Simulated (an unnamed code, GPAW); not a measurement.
# Ballistic transport through C2 in line between two Ru chains, from relaxation to T(E), part 3 of 4

Wanted: T(E) of C2 in line between two Ru chains at a relaxed geometry in two programs, beside the unrelaxed structure.

GPAW 26.7.0 and the unnamed code; unnamed-code plane waves; relaxation of the junction with the lead ends held; PAW set soft_1 (the session's first sound run).

So far, transmission at the Fermi level (one spin): step 3 (plane waves, PBE) 1.77.

## Step 4: GPAW, dzp

Localised orbitals split the wire into layers that couple to their neighbours alone, which is what the Green's function method needs; double zeta with polarisation is the usual level for numbers.

This step: GPAW LCAO, PAW setups; Landauer transmission from Green's functions with principal layers (ASE), zero bias (GPAW 26.7.0).

Input file run.py:

```python
import json
import numpy as np
from ase import Atoms
from ase.transport.calculators import TransportCalculator
from gpaw import GPAW, FermiDirac
from gpaw.lcao.tools import get_lcao_hamiltonian
from scipy.linalg import eigh

# The junction with lead layers at both ends, along the third cell vector
device = Atoms(
    ['Ru', 'Ru', 'Ru', 'Ru', 'Ru', 'Ru', 'Ru', 'Ru', 'C', 'C', 'Ru', 'Ru', 'Ru', 'Ru', 'Ru', 'Ru', 'Ru', 'Ru'],
    positions=[
        [4.50000, 4.50000, 1.12500],
        [4.50000, 4.50000, 3.37500],
        [4.50000, 4.50000, 5.62500],
        [4.50000, 4.50000, 7.87500],
        [4.50000, 4.50000, 10.12500],
        [4.50000, 4.50000, 12.37500],
        [5.16824, 4.26107, 14.58691],
        [4.36596, 4.55189, 16.58829],
        [4.74371, 4.41474, 18.57880],
        [4.74427, 4.41855, 19.87634],
        [4.36486, 4.55455, 21.86845],
        [5.16869, 4.26555, 23.86826],
        [4.50000, 4.50000, 26.08200],
        [4.50000, 4.50000, 28.33200],
        [4.50000, 4.50000, 30.58200],
        [4.50000, 4.50000, 32.83200],
        [4.50000, 4.50000, 35.08200],
        [4.50000, 4.50000, 37.33200]],
    cell=[[9.0, 0.0, 0.0], [0.0, 9.0, 0.0], [0.0, 0.0, 38.457]],
    pbc=True)

# One principal layer of the lead: the first 5 atoms of the device
lead = Atoms(
    ['Ru', 'Ru', 'Ru', 'Ru', 'Ru'],
    positions=[
        [4.50000, 4.50000, 1.12500],
        [4.50000, 4.50000, 3.37500],
        [4.50000, 4.50000, 5.62500],
        [4.50000, 4.50000, 7.87500],
        [4.50000, 4.50000, 10.12500]],
    cell=[[9.0, 0.0, 0.0], [0.0, 9.0, 0.0], [0.0, 0.0, 11.25]],
    pbc=True)

settings = dict(mode='lcao', basis='dzp', xc='PBE', h=0.2,
                occupations=FermiDirac(0.1), maxiter=250,
                mixer=dict(beta=0.1, nmaxold=8, weight=100.0),
                convergence=dict(density=0.0001))
energies = np.arange(-2, 2 + 1e-9, 0.025)
eta = 0.0001
n1, n2 = 1, 1
# k and -k transmit alike, so half of the mesh across the current serves
mesh = [(i, j) for i in range(n1) for j in range(n2) if (i, j) <= (-i % n1, -j % n2)]
weights = np.array([1 if (i, j) == (-i % n1, -j % n2) else 2 for i, j in mesh]) / (n1 * n2)

# [... helper functions left out ...]
fermi_lead = ground_state(lead, (1, 1, 10), 'lead.txt')
fermi_device = ground_state(device, (1, 1, 2), 'device.txt')
# [... loop over the mesh left out, but for ...]
        # Shift the lead onto the potential of the device's first layer
        shift = ((H[:, 0, 0] - H0[:, 0, 0]) / S0[0, 0]).real.mean()
# [...]
kT = 8.617333e-5 * 300
bias = [0.1, 0.2, 0.5, 1.0, 1.5, 2.0]
# [... integrals and printing left out ...]
```

Command:

```
$ OMP_NUM_THREADS=1 OPENBLAS_NUM_THREADS=1 python run.py
```

Output:

```text
basis functions: device 490, principal layer 145
Fermi level: lead -3.4328 eV, device -3.4947 eV; lead shifted by -0.0003 eV
largest coupling past the next layer 2.00e-05 eV, largest misfit of the first layer 0.055 eV
  E-E_F (eV)   T (one spin)  [channel counts left out]
    -2.000    2.2824e+00
    -1.975    2.2883e+00
    -1.950    2.2695e+00
    -1.925    2.2279e+00
    -1.900    2.1669e+00
    -1.875    2.0915e+00
    -1.850    2.0069e+00
    -1.825    1.9182e+00
    -1.800    1.8293e+00
    -1.775    1.7433e+00
    -1.750    1.6622e+00
    -1.725    1.5870e+00
    -1.700    1.5183e+00
    -1.675    1.4560e+00
    -1.650    1.4000e+00
    -1.625    1.3498e+00
[...]
1.825    1.9412e-01
     1.850    1.8761e-01
     1.875    1.8102e-01
     1.900    1.7433e-01
     1.925    1.6748e-01
     1.950    1.6042e-01
     1.975    1.5305e-01
     2.000    1.4528e-01
conductance at 300 K: 1.7812 G0 a cell; thermopower 3.143 uV/K
current from the zero-bias T(E) at 0.1 V: 13.764 uA
current from the zero-bias T(E) at 0.2 V: 27.316 uA
current from the zero-bias T(E) at 0.5 V: 65.686 uA
current from the zero-bias T(E) at 1.0 V: 124.56 uA
current from the zero-bias T(E) at 1.5 V: 177.16 uA
current from the zero-bias T(E) at 2.0 V: 217.63 uA
```

Numbers from this step:

```
conductance                                    : 1.781 G₀
thermopower                                    : 3.143 μV/K
largest coupling past the next principal layer : 2.00e-5 eV
largest misfit of the first principal layer    : 0.05507 eV
shift that aligns the lead                     : -3.23e-4 eV
basis functions of the junction                : 490
basis functions of a principal layer           : 145
transmission at the Fermi level (one spin)     : 1.795
```

One spin. Table of transmission, zone mean by energy, zero at the Fermi level:

```
energy (eV)  transmission, zone mean
    -2.0000                     2.28
    -1.7500                     1.66
    -1.5000                     1.17
    -1.2500                     1.02
    -1.0000                     1.01
    -0.7500                    0.898
    -0.5000                     1.05
    -0.2500                     1.89
     0.0000                     1.80
     0.2500                     1.33
     0.5000                     1.82
     0.5750                     1.87
     0.7500                     1.54
     1.0000                    0.798
     1.2500                    0.449
     1.5000                    0.285
     1.7500                    0.213
     2.0000                    0.145
```

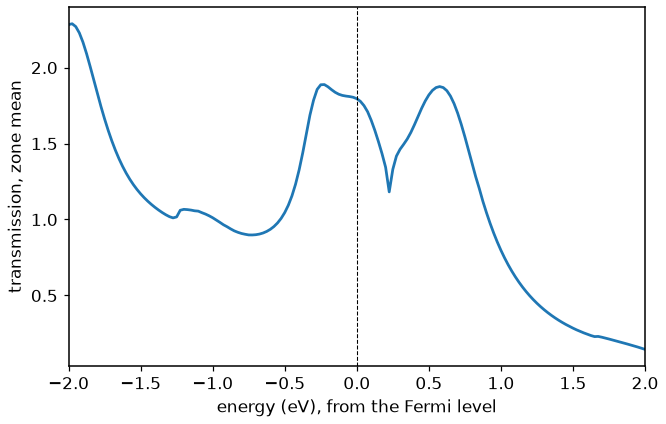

Transmission, zone mean against energy.

Not self-consistent under bias; the bias window is split evenly. The current through one cell, from the zero-bias transmission by bias:

| bias (V) | current through one cell, from the zero-bias transmission (μA) |
| --- | --- |
| 0.100 | 13.8 |
| 0.200 | 27.3 |
| 0.500 | 65.7 |
| 1.000 | 125 |
| 1.500 | 177 |
| 2.000 | 218 |

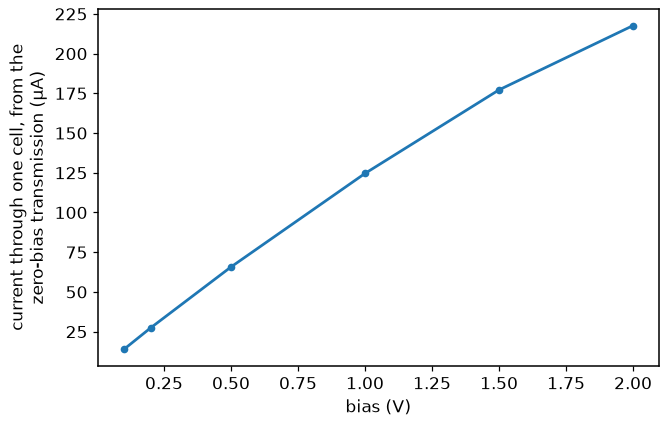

Current through one cell, from the zero-bias transmission, plotted against bias.

Transmission of the three most open eigenchannels against energy, zero at the Fermi level:

```csv
energy (eV),channel 1,channel 2,channel 3
-2.0000,0.969,0.927,0.386
-1.7500,0.714,0.651,0.298
-1.5000,0.551,0.426,0.192
-1.2500,0.518,0.453,0.0432
-1.0000,0.620,0.320,0.0719
-0.7500,0.691,0.163,0.0443
-0.5000,0.761,0.261,0.0227
-0.2500,0.995,0.873,0.0178
0.0000,0.984,0.776,0.0338
0.2500,0.862,0.453,0.0140
0.5000,0.984,0.704,0.131
0.7500,0.771,0.714,0.0589
1.0000,0.488,0.288,0.0210
1.2500,0.316,0.126,0.00667
1.5000,0.210,0.0730,0.00155
1.7500,0.163,0.0506,9.9e-7
2.0000,0.114,0.0310,1.0e-7
```

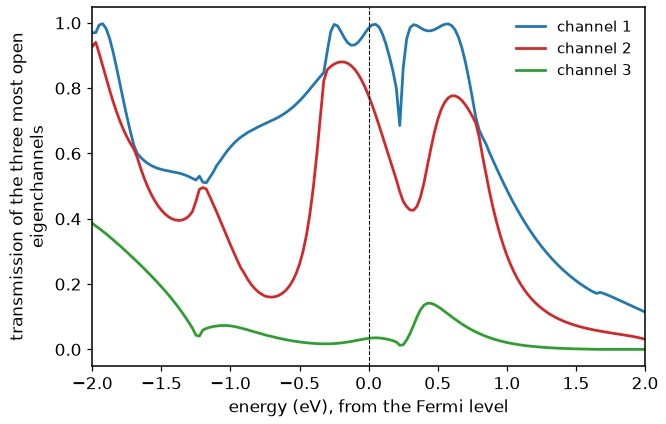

Transmission of the three most open eigenchannels, plotted against energy.

At the Fermi level T is 1.80 against 1.77 in plane waves. Couplings past the next layer reach 2.0e-5 eV, small enough to drop; the matrix elements of the cell's first layer differ from the bulk lead's by up to 0.055 eV. That layer keeps its own values in the calculation, and only beyond it is the lead taken as perfect. The Fermi levels of lead and junction count from different zeros of potential, one for each periodic cell; with both set to zero, the small remaining shift is what aligns them. By hand: G = 1.781 × 77.48 μS = 138 μS, a resistance of 7.25 kΩ; at 0.1 V a linear junction would pass 13.8 μA, and the integral over the bias window gives 13.8 μA. Mott's formula, S = -(π²/3)(k_B²T/e) d ln T/dE, has the prefactor 7.33 μV/K·eV at 300 K; T = 1.804 at -0.025 eV and 1.778 at 0.025 eV give a slope of -0.298 per eV and S = 2.19 μV/K, beside 3.14 μV/K from the thermal integral, which interpolates the same grid.

## Step 5: Single-zeta polarised basis

One radial function a shell plus polarisation makes the matrices smaller; the question is what that costs.

Changes to run.py since step 4:

```diff
@@ -45,3 +45,3 @@
 
-settings = dict(mode='lcao', basis='dzp', xc='PBE', h=0.2,
+settings = dict(mode='lcao', basis='szp(dzp)', xc='PBE', h=0.2,
                 occupations=FermiDirac(0.1), maxiter=250,
```

Output:

```text
basis functions: device 274, principal layer 80
Fermi level: lead -3.4678 eV, device -3.5798 eV; lead shifted by 0.0039 eV
largest coupling past the next layer 2.01e-05 eV, largest misfit of the first layer 0.058 eV
  E-E_F (eV)   T (one spin)  [channel counts left out]
    -2.000    2.2970e+00
    -1.975    2.2723e+00
    -1.950    2.2208e+00
[...]
1.975    1.1678e-01
     2.000    1.0904e-01
conductance at 300 K: 1.763 G0 a cell; thermopower 3.493 uV/K
current from the zero-bias T(E) at 0.1 V: 13.616 uA
current from the zero-bias T(E) at 0.2 V: 26.987 uA
current from the zero-bias T(E) at 0.5 V: 65.056 uA
current from the zero-bias T(E) at 1.0 V: 125.51 uA
current from the zero-bias T(E) at 1.5 V: 175.93 uA
current from the zero-bias T(E) at 2.0 V: 210.97 uA
```

Numbers from this step:

```
conductance                                    : 1.763 G₀
thermopower                                    : 3.493 μV/K
largest coupling past the next principal layer : 2.01e-5 eV
largest misfit of the first principal layer    : 0.05843 eV
shift that aligns the lead                     : 0.003919 eV
basis functions of the junction                : 274
basis functions of a principal layer           : 80
transmission at the Fermi level (one spin)     : 1.780
```

One spin. Transmission, zone mean against energy, zero at the Fermi level:

```
energy (eV)  transmission, zone mean
     -2.000                     2.30
     -1.800                     1.68
     -1.600                     1.21
     -1.400                     1.03
     -1.200                     1.04
     -1.000                    0.960
     -0.800                    0.872
     -0.600                    0.918
     -0.400                     1.38
     -0.250                     1.88
     -0.200                     1.84
      0.000                     1.78
      0.200                     1.33
      0.400                     1.68
      0.525                     1.90
      0.600                     1.82
      0.800                     1.10
      1.000                    0.607
      1.200                    0.384
      1.400                    0.268
      1.600                    0.199
      1.800                    0.162
      2.000                    0.109
```

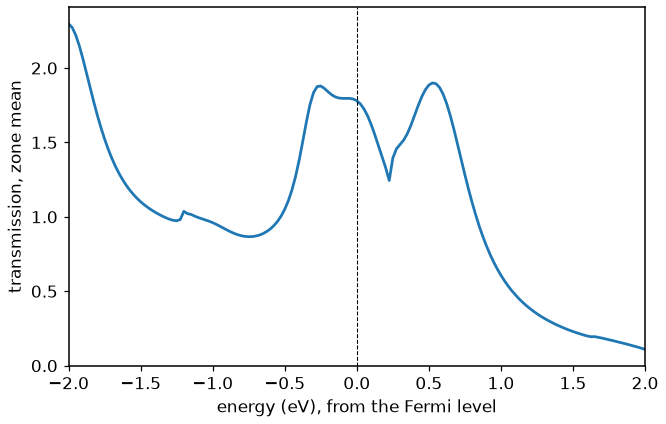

Transmission, zone mean against energy.

The conductance, 1.76 G₀, lies 1.0 % below that of the dzp run.

## Step 6: Minimal basis

The minimal basis is the cheapest rung: no second zeta and no polarisation.

Changes to run.py since step 5:

```diff
@@ -45,3 +45,3 @@
 
-settings = dict(mode='lcao', basis='szp(dzp)', xc='PBE', h=0.2,
+settings = dict(mode='lcao', basis='sz(dzp)', xc='PBE', h=0.2,
                 occupations=FermiDirac(0.1), maxiter=250,
```

Output:

```text
basis functions: device 216, principal layer 65
Fermi level: lead -3.5085 eV, device -3.6280 eV; lead shifted by 0.0002 eV
largest coupling past the next layer 2.00e-05 eV, largest misfit of the first layer 0.058 eV
  E-E_F (eV)   T (one spin)  [channel counts left out]
    -2.000    1.8603e+00
    -1.975    1.7590e+00
    -1.950    1.6630e+00
[...]
1.975    1.1802e-01
     2.000    1.0925e-01
conductance at 300 K: 1.7364 G0 a cell; thermopower 3.961 uV/K
current from the zero-bias T(E) at 0.1 V: 13.407 uA
current from the zero-bias T(E) at 0.2 V: 26.562 uA
current from the zero-bias T(E) at 0.5 V: 63.878 uA
current from the zero-bias T(E) at 1.0 V: 122.25 uA
current from the zero-bias T(E) at 1.5 V: 169.97 uA
current from the zero-bias T(E) at 2.0 V: 202.58 uA
```

Numbers from this step:

```yaml
conductance: 1.736 G₀
largest_coupling_past_the_next_principal_layer: 2.00e-5 eV
largest_misfit_of_the_first_principal_layer: 0.05849 eV
shift_that_aligns_the_lead: 2.39e-4 eV
basis_functions_of_the_junction: 216
basis_functions_of_a_principal_layer: 65
transmission_at_the_fermi_level_one_spin: 1.755
```

The conductance, 1.74 G₀, lies 2.5 % below that of the dzp run.

## Step 7: LDA in the dzp basis: xc = "LDA"

Back in the dzp basis, the functional changes from PBE to LDA, to set the spread between functionals beside that between bases.

Changes to run.py since step 6:

```diff
@@ -45,3 +45,3 @@
 
-settings = dict(mode='lcao', basis='sz(dzp)', xc='PBE', h=0.2,
+settings = dict(mode='lcao', basis='dzp', xc='LDA', h=0.2,
                 occupations=FermiDirac(0.1), maxiter=250,
```

Output:

```text
basis functions: device 490, principal layer 145
Fermi level: lead -3.7366 eV, device -3.7969 eV; lead shifted by -0.0027 eV
largest coupling past the next layer 2.03e-05 eV, largest misfit of the first layer 0.056 eV
  E-E_F (eV)   T (one spin)  [channel counts left out]
    -2.000    2.2820e+00
    -1.975    2.2841e+00
    -1.950    2.2600e+00
[...]
1.975    1.4880e-01
     2.000    1.4170e-01
conductance at 300 K: 1.7866 G0 a cell; thermopower 2.727 uV/K
current from the zero-bias T(E) at 0.1 V: 13.815 uA
current from the zero-bias T(E) at 0.2 V: 27.465 uA
current from the zero-bias T(E) at 0.5 V: 66.316 uA
current from the zero-bias T(E) at 1.0 V: 124.1 uA
current from the zero-bias T(E) at 1.5 V: 176.59 uA
current from the zero-bias T(E) at 2.0 V: 217.67 uA
```

This step gave:

| Item | Value |
| --- | --- |
| conductance | 1.787 G₀ |
| thermopower | 2.727 μV/K |
| largest coupling past the next principal layer | 2.03e-5 eV |
| largest misfit of the first principal layer | 0.05597 eV |
| shift that aligns the lead | -0.002699 eV |
| basis functions of the junction | 490 |
| basis functions of a principal layer | 145 |
| transmission at the Fermi level (one spin) | 1.797 |

One spin. The transmission, zone mean by energy, zero at the Fermi level:

```
energy (eV)  transmission, zone mean
    -2.0000                     2.28
    -1.7500                     1.62
    -1.5000                     1.14
    -1.2500                     1.01
    -1.0000                     1.03
    -0.7500                    0.911
    -0.5000                     1.03
    -0.2500                     1.88
     0.0000                     1.80
     0.2500                     1.27
     0.5000                     1.79
     0.5750                     1.86
     0.7500                     1.56
     1.0000                    0.809
     1.2500                    0.450
     1.5000                    0.281
     1.7500                    0.207
     2.0000                    0.142
```

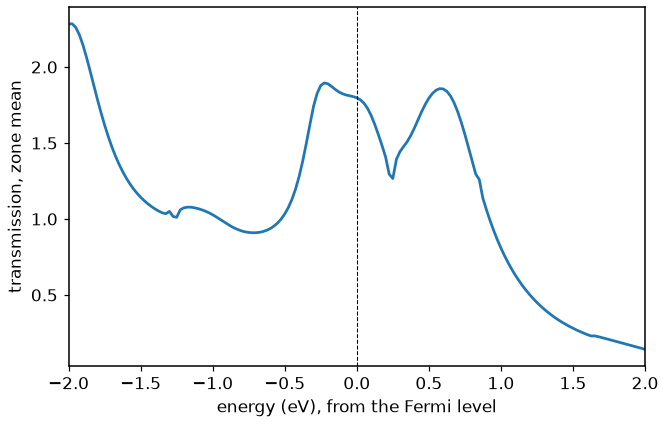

Transmission, zone mean against energy.

The conductance, 1.79 G₀, lies 0.3 % above that of the dzp run.

[end of part 3 of 4]

[Logs are printed without paths, hosts, clocks, repeated set-up lines and the standing remarks that a program may print on its own settings, such as how far it seeks lower states.]

[Hosts, paths, dates, database ids (printed as entryN), source tags and the programs' standing remarks are cut or masked in the printed files.]
